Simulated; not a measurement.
## Geometry relaxation, with input and output: K8Ta8O23F (charge −1) (part 1 of 2)

K8Ta8O23F (defect cell, 40 atoms in the cell, total charge −1), computed with DFT, PBEsol, PAW, plane waves.

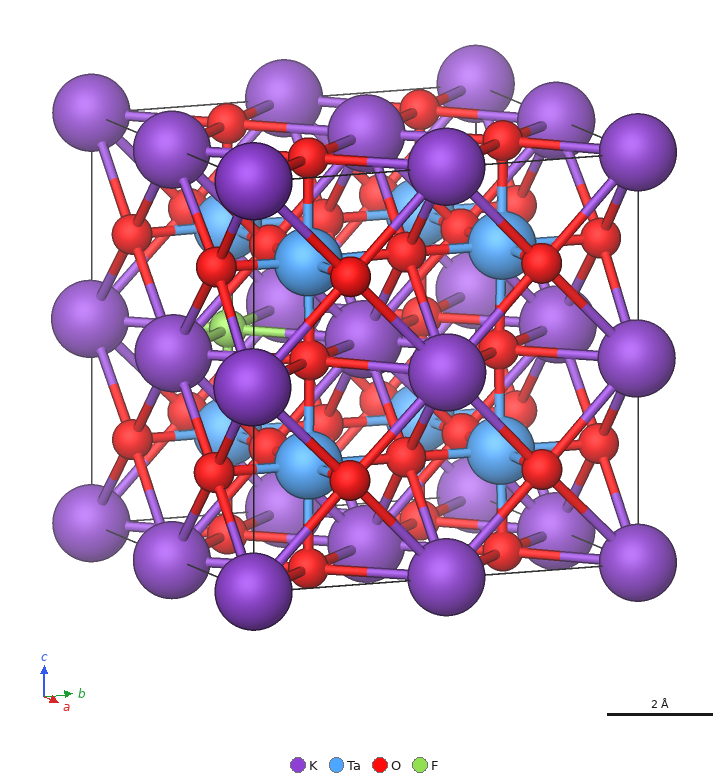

The starting structure (ball-and-stick view of the cell of the calculation, seen slightly off an axis).

Results in brief

- outcome: converged
- electrons treated: 322
- free energy: −104315.7881 eV
- Fermi energy: 11.856 eV
- largest force (length of the vector) at the end: 0.018 eV/Å
- hardware: 8 threads of Arm Neoverse-V1, 18 GiB of memory available, shared host
- wall time: 40 s (CPU time 4.5 min)
- peak memory: 0.94 GiB

Notes

Spin–orbit coupling is left out, which matters for Ta. The k-point mesh is coarse for a cell of this size, so the results may not be converged.

Input file
```yaml
crystal:
  lattice:
    - [7.970878, 0.000000, 0.000000]
    - [0.000000, 7.970878, 0.000000]
    - [0.000000, 0.000000, 7.970878]
  atoms:
    - { symbol: K, position: [0.998056, 0.999965, 0.001447] }
    - { symbol: K, position: [0.996555, 0.997261, 0.499257] }
    - { symbol: K, position: [0.000483, 0.500564, 0.001862] }
    - { symbol: K, position: [0.004081, 0.501222, 0.501351] }
    - { symbol: K, position: [0.498035, 0.998462, 0.995029] }
    - { symbol: K, position: [0.498751, 0.002305, 0.498782] }
    - { symbol: K, position: [0.500166, 0.503670, 0.999486] }
    - { symbol: K, position: [0.496691, 0.498196, 0.497705] }
    - { symbol: Ta, position: [0.251451, 0.247078, 0.249626] }
    - { symbol: Ta, position: [0.248959, 0.248429, 0.750188] }
    - { symbol: Ta, position: [0.252280, 0.748073, 0.248259] }
    - { symbol: Ta, position: [0.247986, 0.749125, 0.748491] }
    - { symbol: Ta, position: [0.746273, 0.249333, 0.250300] }
    - { symbol: Ta, position: [0.745598, 0.249006, 0.745354] }
    - { symbol: Ta, position: [0.745388, 0.749262, 0.250896] }
    - { symbol: Ta, position: [0.753142, 0.749685, 0.751785] }
    - { symbol: O, position: [0.250506, 0.247278, 0.999788] }
    - { symbol: O, position: [0.250887, 0.747879, 0.998430] }
    - { symbol: O, position: [0.247685, 0.754717, 0.493936] }
    - { symbol: O, position: [0.749994, 0.246983, 0.999860] }
    - { symbol: O, position: [0.749202, 0.251077, 0.506623] }
    - { symbol: O, position: [0.748842, 0.753621, 0.005762] }
    - { symbol: O, position: [0.747919, 0.743694, 0.498247] }
    - { symbol: O, position: [0.000131, 0.249935, 0.255189] }
    - { symbol: O, position: [0.999781, 0.251668, 0.751196] }
    - { symbol: O, position: [0.004328, 0.747720, 0.247517] }
    - { symbol: O, position: [0.000529, 0.748509, 0.749090] }
    - { symbol: O, position: [0.501670, 0.249650, 0.251603] }
    - { symbol: O, position: [0.497350, 0.252431, 0.745116] }
    - { symbol: O, position: [0.499783, 0.752507, 0.250919] }
    - { symbol: O, position: [0.500347, 0.749203, 0.749823] }
    - { symbol: O, position: [0.251544, 0.999957, 0.247383] }
    - { symbol: O, position: [0.250910, 0.999327, 0.747473] }
    - { symbol: O, position: [0.253667, 0.495584, 0.249803] }
    - { symbol: O, position: [0.248714, 0.498213, 0.748878] }
    - { symbol: O, position: [0.751890, 0.001355, 0.250933] }
    - { symbol: O, position: [0.753547, 0.006225, 0.751206] }
    - { symbol: O, position: [0.746391, 0.502314, 0.251653] }
    - { symbol: O, position: [0.752422, 0.500412, 0.752453] }
    - { symbol: F, position: [0.248642, 0.249672, 0.499763] }
  symmetry: { detect: false }
kpoints:
  mp_grid: { grid: [1, 1, 1], shift: [0.25, 0.25, 0.25] }
hamiltonian:
  xc: pbesol
total_charge: -1
scf:
  occupations: { method: fermi_dirac, width: 0.01 }
relax:
  f_tol: 0.03
  max_steps: 80
  escape_saddle: false
  adjacent_minimum: "off"
output:
  forces: true
  eigenvalues: true
  populations: true
  charged_corrections: { epsilon: 200 }
  write_density: true
  write_potential: true
  elf: true
  volumetric_format: npy
```

Launch command:
```bash
dft run in.yaml --threads 8 --pin off --max-ram 17100MiB --runs-dir r --events-out ev --progress --plain
```

Log
```
Pseudopotentials: kind: paw
Functional definition: PBEsol
  exchange = pbesol_x
  correlation = pbesol_c
Crystal: 40 atoms, lattice volume = 506.429 Å³
Basis set: ecut = 420 eV, 9843 PW (Γ), exchange–correlation on 108×108×108 points (8 copies of the dense FFT grid, shifted against one another)
Bands: 201, of which v1, the nominal top of the filled ones, is band 161 counted from 1 (160 counted from 0)
Symmetry: 1 space group operations
k-points: 1
Non-local potential: K, projectors of the file, l = 0: 3, l = 1: 2, l = 2: 2
Non-local potential: Ta, projectors of the file, l = 0: 3, l = 1: 2, l = 2: 2, l = 3: 1
Non-local potential: O, projectors of the file, l = 0: 2, l = 1: 2, l = 2: 1
Non-local potential: F, projectors of the file, l = 0: 2, l = 1: 2, l = 2: 1
PAW form: soft (Blöchl's): semilocal exchange-correlation on the pseudo side does not see the compensation charge
PAW frozen core: K, regenerated for the run's functional, and the local potential with it (the file was generated under x = pbe(κ = 0.804, μ = 0.2195149727645171), c = pbe(β = 0.06672455060314922))
PAW frozen core: Ta, regenerated for the run's functional, and the local potential with it (the file was generated under x = pbe(κ = 0.804, μ = 0.2195149727645171), c = pbe(β = 0.06672455060314922))
PAW frozen core: O, regenerated for the run's functional, and the local potential with it (the file was generated under x = pbe(κ = 0.804, μ = 0.2195149727645171), c = pbe(β = 0.06672455060314922))
PAW frozen core: F, regenerated for the run's functional, and the local potential with it (the file was generated under x = pbe(κ = 0.804, μ = 0.2195149727645171), c = pbe(β = 0.06672455060314922))
PAW one-centre angular grid: K, 110 points (default); XC on 64 Gauss nodes
PAW one-centre angular grid: Ta, 590 points (default); XC on 64 Gauss nodes
PAW one-centre angular grid: O, 110 points (default); XC on 64 Gauss nodes
PAW one-centre angular grid: F, 110 points (default); XC on 64 Gauss nodes
Initial density: superposition of atomic densities (neutral atoms scaled as one to the charged cell's electrons: chi_scale 0, normalization atom), corrected by the library's trained network
Initial wavefunctions: pseudopotential atomic-orbital guess
Functional: x = pbesol(κ = 0.804, μ = 0.12345679012345678), c = pbesol(β = 0.046)
SCF iter   1: F=—  HF=-104316.094127 eV  |F-HF|=—  |Δ(HF+E_count)|=         —  Δρ=2.94e-2  dr2=5.14e0  ethr=1.77e-3  ⟨swp⟩=6.0  Hψ=838  notcnv=0  defer=4
preconditioner: auto → LDOS  [insulator: Δε(μ)=0.063 eV  Ē_g=12.985 eV  σ=0.010 eV  W_gap=0.92  n_scr=146 (ndim 8)  ℏωp=25.6 eV  f_vac=0.015  D(μ)=15.55/eV (n_scr^D=92)  ε∞_Penn≈4.9  β→1.0]
SCF iter   2: F=—  HF=-104318.044980 eV  |F-HF|=—  |Δ(HF+E_count)|=    1.95e0  Δρ=4.88e-2  dr2=1.62e1  ethr=1.60e-3  ⟨swp⟩=3.0  Hψ=359  notcnv=0  defer=34  recentre
preconditioner: auto → Kerker (q_TF=auto, 2.530 Å⁻¹)  [metal: Δε(μ)=0.020 eV  Ē_g=13.434 eV  σ=0.010 eV  W_gap=0.46  n_scr=146 (ndim 8)  ℏωp=25.6 eV  f_vac=0.009  D(μ)=78.70/eV (n_scr^D=1308)  β→0.5]
SCF iter   3: F=—  HF=-104315.115337 eV  |F-HF|=—  |Δ(HF+E_count)|=    2.93e0  Δρ=9.46e-3  dr2=8.22e-1  ethr=1.60e-3  ⟨swp⟩=2.0  Hψ=359  notcnv=0  defer=33
SCF iter   4: F=—  HF=-104315.058656 eV  |F-HF|=—  |Δ(HF+E_count)|=   5.67e-2  Δρ=4.98e-3  dr2=1.98e-1  ethr=2.55e-4  ⟨swp⟩=2.0  Hψ=176  notcnv=0  defer=33
preconditioner: auto → Resta (q_TF=auto, 2.530 Å⁻¹)  ε∞=4.8  [insulator: Δε(μ)=0.037 eV  Ē_g=13.172 eV  σ=0.010 eV  W_gap=0.72  n_scr=146 (ndim 8)  ℏωp=25.6 eV  f_vac=0.013 (ignored in choosing the arm: the first look at the density read no void)  D(μ)=47.66/eV (n_scr^D=618)  ε∞_Penn≈4.8]
SCF iter   5: F=—  HF=-104315.031949 eV  |F-HF|=—  |Δ(HF+E_count)|=   2.67e-2  Δρ=2.55e-3  dr2=5.34e-2  ethr=6.14e-5  ⟨swp⟩=3.0  Hψ=177  notcnv=0  defer=33
SCF iter   6: F=—  HF=-104315.026944 eV  |F-HF|=—  |Δ(HF+E_count)|=   5.00e-3  Δρ=8.60e-4  dr2=6.57e-3  ethr=1.66e-5  ⟨swp⟩=2.0  Hψ=176  notcnv=0  defer=33
SCF iter   7: F=—  HF=-104315.031147 eV  |F-HF|=—  |Δ(HF+E_count)|=   4.20e-3  Δρ=3.58e-4  dr2=1.56e-3  ethr=2.04e-6  ⟨swp⟩=1.0  Hψ=201  notcnv=0  defer=33
SCF iter   8: F=—  HF=-104315.031031 eV  |F-HF|=—  |Δ(HF+E_count)|=   1.17e-4  Δρ=1.36e-4  dr2=1.62e-4  ethr=4.85e-7  ⟨swp⟩=5.0  Hψ=239  notcnv=0  defer=31
SCF iter   9: F=—  HF=-104315.031018 eV  |F-HF|=—  |Δ(HF+E_count)|=   1.31e-5  Δρ=5.02e-5  dr2=2.88e-5  ethr=5.04e-8  ⟨swp⟩=2.0  Hψ=171  notcnv=0  defer=31
SCF iter  10: F=-104315.031012 eV  HF=-104315.031018 eV  |F-HF|=5.82e-6  |Δ(HF+E_count)|=   4.64e-7  Δρ=2.26e-5  dr2=6.68e-6  ethr=6.99e-9  ⟨swp⟩=19.0  Hψ=1735  notcnv=0
SCF 1 converged in 10 iterations: F = -104315.031012 eV  dr2 = 6.68e-6
  greatest PAW one-centre occupation: 1.000 electrons in one spin orbital (limit 2), on the Ta atom at site 14 (counted from 0), in its partial waves of l = 0
relax step   1: F+E_penalty+E_count = -104315.03101242 eV  Δ(F+E_penalty+E_count) = +0.000e0 eV  max|allowed force component| = 4.452e0 eV/Å  Δτ_max = 0.0000 Å  (10 SCF iters, dr2 threshold 2.25e-5 eV, accepted)
Initial density: handed on by an earlier stage of this run
Initial wavefunctions: those handed on with the density
iter 1 solved again at ethr=1.76e-3 eV; its pass at ethr=3.10e-3 eV (dr2=5.66e0 eV) is discarded
SCF iter   1: F=—  HF=-104316.047875 eV  |F-HF|=—  |Δ(HF+E_count)|=         —  Δρ=1.91e-2  dr2=5.49e0  ethr=1.76e-3  ⟨swp⟩=1.0  Hψ=712  notcnv=0  defer=23
preconditioner: auto → LDOS  [insulator: Δε(μ)=0.064 eV  Ē_g=13.241 eV  σ=0.010 eV  W_gap=0.92  n_scr=146 (ndim 8)  ℏωp=25.6 eV  f_vac=0.012  D(μ)=15.39/eV (n_scr^D=92)  ε∞_Penn≈4.7  β→1.0]
SCF iter   2: F=—  HF=-104316.045531 eV  |F-HF|=—  |Δ(HF+E_count)|=   2.34e-3  Δρ=2.01e-2  dr2=3.02e0  ethr=1.70e-3  ⟨swp⟩=3.0  Hψ=355  notcnv=0  defer=23
SCF iter   3: F=—  HF=-104315.589675 eV  |F-HF|=—  |Δ(HF+E_count)|=   4.56e-1  Δρ=1.09e-2  dr2=8.66e-1  ethr=9.37e-4  ⟨swp⟩=2.0  Hψ=326  notcnv=0  defer=29
SCF iter   4: F=—  HF=-104315.504913 eV  |F-HF|=—  |Δ(HF+E_count)|=   8.48e-2  Δρ=4.24e-3  dr2=6.80e-2  ethr=2.69e-4  ⟨swp⟩=6.0  Hψ=204  notcnv=0  defer=29
SCF iter   5: F=—  HF=-104315.497706 eV  |F-HF|=—  |Δ(HF+E_count)|=   7.21e-3  Δρ=1.97e-3  dr2=2.36e-2  ethr=2.11e-5  ⟨swp⟩=3.0  Hψ=409  notcnv=0  defer=23
SCF iter   6: F=—  HF=-104315.495751 eV  |F-HF|=—  |Δ(HF+E_count)|=   1.96e-3  Δρ=7.16e-4  dr2=3.71e-3  ethr=7.32e-6  ⟨swp⟩=2.0  Hψ=265  notcnv=0  defer=23
SCF iter   7: F=—  HF=-104315.495445 eV  |F-HF|=—  |Δ(HF+E_count)|=   3.06e-4  Δρ=3.75e-4  dr2=1.24e-3  ethr=1.15e-6  ⟨swp⟩=2.0  Hψ=179  notcnv=0  defer=23
relax step   2: F+E_penalty+E_count = -104315.49524477 eV  Δ(F+E_penalty+E_count) = -4.642e-1 eV  max|allowed force component| = 7.036e-1 eV/Å  Δτ_max = 0.1950 Å  (10 SCF iters, dr2 threshold 1.00e-4 eV, accepted)
preconditioner: auto → LDOS  [insulator: Δε(μ)=0.044 eV  Ē_g=13.238 eV  σ=0.010 eV  W_gap=0.80  n_scr=146 (ndim 8)  ℏωp=25.6 eV  f_vac=0.011  D(μ)=36.63/eV (n_scr^D=436)  ε∞_Penn≈4.7  β→1.0]
relax step   3: F+E_penalty+E_count = -104315.77527097 eV  Δ(F+E_penalty+E_count) = -2.800e-1 eV  max|allowed force component| = 1.786e-1 eV/Å  Δτ_max = 0.1466 Å  (11 SCF iters, dr2 threshold 3.09e-5 eV, accepted)
preconditioner: auto → LDOS  [insulator: Δε(μ)=0.065 eV  Ē_g=13.231 eV  σ=0.010 eV  W_gap=0.93  n_scr=146 (ndim 8)  ℏωp=25.6 eV  f_vac=0.011  D(μ)=14.70/eV (n_scr^D=92)  ε∞_Penn≈4.7  β→1.0]
relax step   4: F+E_penalty+E_count = -104315.77914950 eV  Δ(F+E_penalty+E_count) = -3.879e-3 eV  max|allowed force component| = 1.610e-1 eV/Å  Δτ_max = 0.0222 Å  (6 SCF iters, dr2 threshold 1.99e-6 eV, accepted)
preconditioner: auto → LDOS  [insulator: Δε(μ)=0.073 eV  Ē_g=13.232 eV  σ=0.010 eV  W_gap=0.95  n_scr=146 (ndim 8)  ℏωp=25.6 eV  f_vac=0.011  D(μ)=10.05/eV (n_scr^D=56)  ε∞_Penn≈4.7  β→1.0]
relax step   5: F+E_penalty+E_count = -104315.78482137 eV  Δ(F+E_penalty+E_count) = -5.672e-3 eV  max|allowed force component| = 1.350e-1 eV/Å  Δτ_max = 0.0185 Å  (8 SCF iters, dr2 threshold 1.67e-6 eV, accepted)
preconditioner: auto → LDOS  [insulator: Δε(μ)=0.088 eV  Ē_g=13.232 eV  σ=0.010 eV  W_gap=0.98  n_scr=146 (ndim 8)  ℏωp=25.6 eV  f_vac=0.011  D(μ)=5.25/eV (n_scr^D=26)  ε∞_Penn≈4.7  β→1.0]
relax step   6: F+E_penalty+E_count = -104315.78618515 eV  Δ(F+E_penalty+E_count) = -1.364e-3 eV  max|allowed force component| = 4.589e-2 eV/Å  Δτ_max = 0.0180 Å  (5 SCF iters, dr2 threshold 1.28e-5 eV, accepted)
preconditioner: auto → LDOS  [insulator: Δε(μ)=0.065 eV  Ē_g=13.234 eV  σ=0.010 eV  W_gap=0.93  n_scr=146 (ndim 8)  ℏωp=25.6 eV  f_vac=0.011  D(μ)=14.63/eV (n_scr^D=92)  ε∞_Penn≈4.7  β→1.0]
SCF iter   4: F=—  HF=-104315.772094 eV  |F-HF|=—  |Δ(HF+E_count)|=   1.89e-4  Δρ=1.61e-4  dr2=1.17e-4  ethr=5.23e-7  ⟨swp⟩=1.0  Hψ=178  notcnv=0  defer=23
SCF iter   5: F=—  HF=-104315.772103 eV  |F-HF|=—  |Δ(HF+E_count)|=   9.20e-6  Δρ=8.44e-5  dr2=5.19e-5  ethr=3.63e-8  ⟨swp⟩=2.0  Hψ=337  notcnv=0  defer=23
SCF iter   6: F=—  HF=-104315.777193 eV  |F-HF|=—  |Δ(HF+E_count)|=   5.09e-3  Δρ=3.50e-5  dr2=9.86e-6  ethr=1.61e-8  ⟨swp⟩=2.0  Hψ=307  notcnv=0  defer=23
SCF iter   7: F=—  HF=-104315.777193 eV  |F-HF|=—  |Δ(HF+E_count)|=   8.39e-8  Δρ=1.66e-5  dr2=2.76e-6  ethr=3.06e-9  ⟨swp⟩=2.0  Hψ=181  notcnv=0  defer=23
SCF iter   8: F=—  HF=-104315.777193 eV  |F-HF|=—  |Δ(HF+E_count)|=   1.57e-7  Δρ=8.77e-6  dr2=9.47e-7  ethr=8.57e-10  ⟨swp⟩=2.0  Hψ=180  notcnv=0  defer=23
SCF iter   9: F=—  HF=-104315.777193 eV  |F-HF|=—  |Δ(HF+E_count)|=   6.23e-8  Δρ=6.19e-6  dr2=4.46e-7  ethr=2.94e-10  ⟨swp⟩=2.0  Hψ=214  notcnv=0  defer=23
SCF iter  10: F=—  HF=-104315.777193 eV  |F-HF|=—  |Δ(HF+E_count)|=   3.33e-8  Δρ=4.06e-6  dr2=1.77e-7  ethr=1.39e-10  ⟨swp⟩=2.0  Hψ=248  notcnv=0  defer=23
SCF iter  11: F=-104315.777193 eV  HF=-104315.777193 eV  |F-HF|=4.41e-8  |Δ(HF+E_count)|=   1.93e-8  Δρ=2.40e-6  dr2=5.21e-8  ethr=3.11e-11  ⟨swp⟩=17.0  Hψ=1333  notcnv=0
SCF 7 converged in 11 iterations: F = -104315.777193 eV  dr2 = 5.21e-8
relax step   7: F+E_penalty+E_count = -104315.77719305 eV  Δ(F+E_penalty+E_count) = +8.992e-3 eV  max|allowed force component| = 9.090e-2 eV/Å  Δτ_max = 0.0335 Å  (11 SCF iters, rejected (line search))
SCF iter   1: F=—  HF=-104315.787947 eV  |F-HF|=—  |Δ(HF+E_count)|=         —  Δρ=2.25e-3  dr2=1.65e-2  ethr=4.88e-5  ⟨swp⟩=3.0  Hψ=393  notcnv=0  defer=23
preconditioner: auto → LDOS  [insulator: Δε(μ)=0.079 eV  Ē_g=13.233 eV  σ=0.010 eV  W_gap=0.96  n_scr=146 (ndim 8)  ℏωp=25.6 eV  f_vac=0.011  D(μ)=7.92/eV (n_scr^D=32)  ε∞_Penn≈4.7  β→1.0]
SCF iter   2: F=—  HF=-104315.785571 eV  |F-HF|=—  |Δ(HF+E_count)|=   2.38e-3  Δρ=1.50e-3  dr2=8.70e-3  ethr=5.12e-6  ⟨swp⟩=3.0  Hψ=414  notcnv=0  defer=23
SCF iter   3: F=—  HF=-104315.783124 eV  |F-HF|=—  |Δ(HF+E_count)|=   2.45e-3  Δρ=4.11e-4  dr2=1.22e-3  ethr=2.70e-6  ⟨swp⟩=2.0  Hψ=354  notcnv=0  defer=23
SCF iter   4: F=—  HF=-104315.783049 eV  |F-HF|=—  |Δ(HF+E_count)|=   7.56e-5  Δρ=1.85e-4  dr2=2.39e-4  ethr=3.80e-7  ⟨swp⟩=2.0  Hψ=179  notcnv=0  defer=23
SCF iter   5: F=—  HF=-104315.783055 eV  |F-HF|=—  |Δ(HF+E_count)|=   6.43e-6  Δρ=3.67e-5  dr2=5.67e-6  ethr=7.41e-8  ⟨swp⟩=1.0  Hψ=178  notcnv=0  defer=23
SCF iter   6: F=—  HF=-104315.788132 eV  |F-HF|=—  |Δ(HF+E_count)|=   5.08e-3  Δρ=1.92e-5  dr2=1.17e-6  ethr=1.76e-9  ⟨swp⟩=2.0  Hψ=339  notcnv=0  defer=23
SCF iter   7: F=—  HF=-104315.788132 eV  |F-HF|=—  |Δ(HF+E_count)|=   3.66e-8  Δρ=7.98e-6  dr2=1.59e-7  ethr=3.63e-10  ⟨swp⟩=2.0  Hψ=291  notcnv=0  defer=23
SCF iter   8: F=-104315.788132 eV  HF=-104315.788132 eV  |F-HF|=3.86e-8  |Δ(HF+E_count)|=   6.26e-8  Δρ=2.97e-6  dr2=4.96e-8  ethr=3.11e-11  ⟨swp⟩=17.0  Hψ=1399  notcnv=0
SCF 8 converged in 8 iterations: F = -104315.788132 eV  dr2 = 4.96e-8
relax step   8: F+E_penalty+E_count = -104315.78813169 eV  Δ(F+E_penalty+E_count) = -1.947e-3 eV  max|allowed force component| = 1.682e-2 eV/Å  Δτ_max = 0.0091 Å  (8 SCF iters, accepted)
```
